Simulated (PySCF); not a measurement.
## Electronic structure of C5H8OS (SMILES CO[C@H]1CC=CS1) in real space

The calculation's input:

```
{"job": {"kind": "nmr", "xc": "PBE0", "basis": "pcSseg-1"}, "charge": 0, "multiplicity": 1}
C     -2.413257    -0.451767    -0.151553
O     -1.080285    -0.566727    -0.588883
C     -0.130982    -0.374462     0.401234
C      1.254168    -0.698767    -0.167828
C      2.000358     0.582211    -0.370521
C      1.441059     1.667169     0.140551
S     -0.079672     1.404732     0.958454
H     -3.039406    -0.624737    -1.023560
H     -2.606733     0.548757     0.250670
H     -2.637392    -1.195699     0.622547
H     -0.378755    -0.958575     1.298691
H      1.804989    -1.357185     0.508807
H      1.112223    -1.221839    -1.116022
H      2.936224     0.581251    -0.901847
H      1.813047     2.673627     0.117347
```

Command:

```sh
OMP_NUM_THREADS=1 python probes_run.py task.json out
```

Geometry: GFN2-xTB.

These are results of PBE0/pcSseg-1, SCF density, gas phase, non-relativistic in PySCF 2.14.0, not measurements.

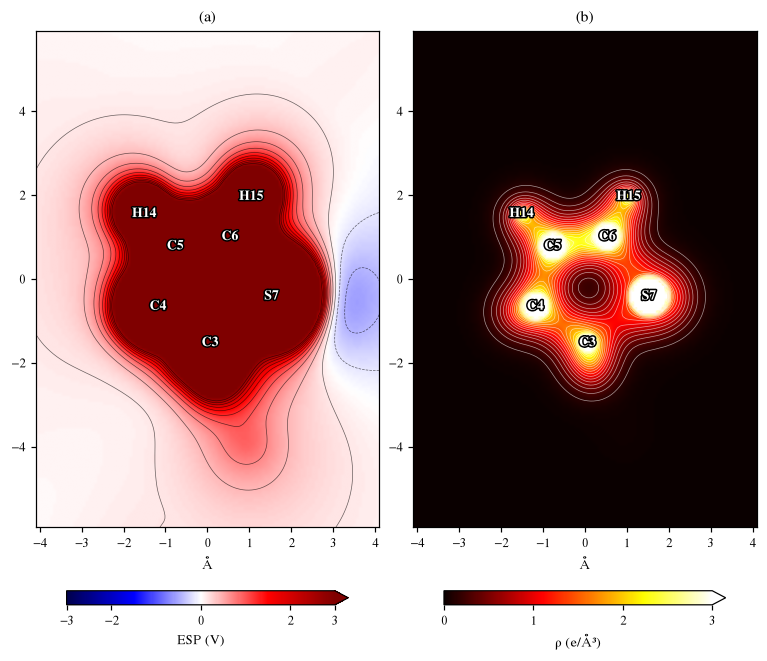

Figure 1. (a) molecular electrostatic potential; (b) total electron density on the plane of atoms C6, C5 and H14.

Question: Interpret the plot.

Answer:
- The plane passes through C, S and H nuclei.
- C–C (1.32 Å): ρ is about 2.3 e/Å³ halfway.
- C–S (1.75 Å): ρ at the midpoint is about 1.4 e/Å³.
- C–H (1.07 Å): ρ is about 2.1 e/Å³ halfway.
- C–C (1.50 Å): ρ at the midpoint is about 1.7 e/Å³.
- C–S (1.87 Å): the density is about 1.2 e/Å³ at the midpoint.
- In this plane, outside the dense part of the molecule, the potential is most negative (−0.6 V) near S7.

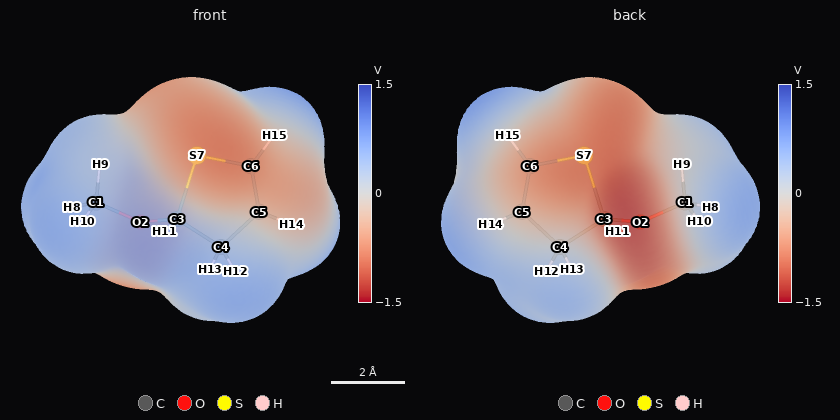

Figure 2. The molecular electrostatic potential painted on the density surface at 0.001 e/bohr³, seen from the front and from behind; the colour scale runs from red (negative) to blue (positive).

Question: Which sites attract a positive test charge, and which a negative one?

Answer: A positive charge is drawn to the negative regions and a negative charge to the positive ones. The most negative region (about −1.2 V) lies over O2, the most positive (about +0.7 V) over H15. O2 is a likely acceptor of a hydrogen bond.

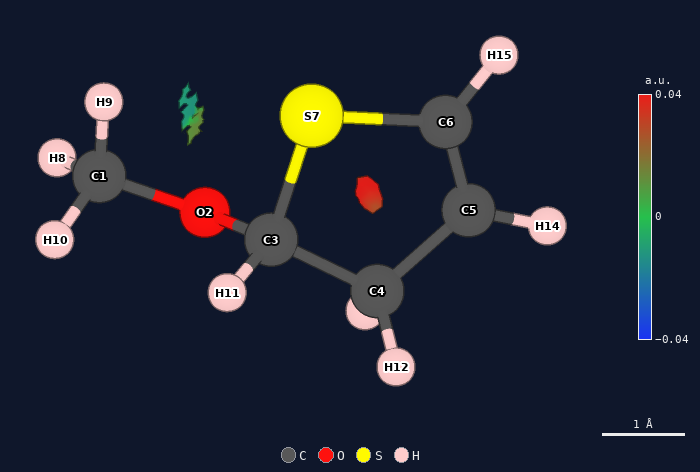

Figure 3. Non-covalent interaction (NCI) plot: the surface where the reduced density gradient is 0.4, for densities under 0.05 a.u., coloured by sign(λ₂)ρ; seen at a tilt.

Question: Identify the weak interactions.

Answer: Near H9, C1 and S7: mostly steric crowding (olive to red); inside the ring or cage of C3, C4, C5, C6 and S7: steric crowding (red).

The PBE0/pcSseg-1 NMR shielding run behind this (15 atoms in its input) needed 24 s of wall time on one thread of Arm Neoverse V2, with a peak memory of 0.74 GiB. The host was shared with other jobs, which can slow a run.
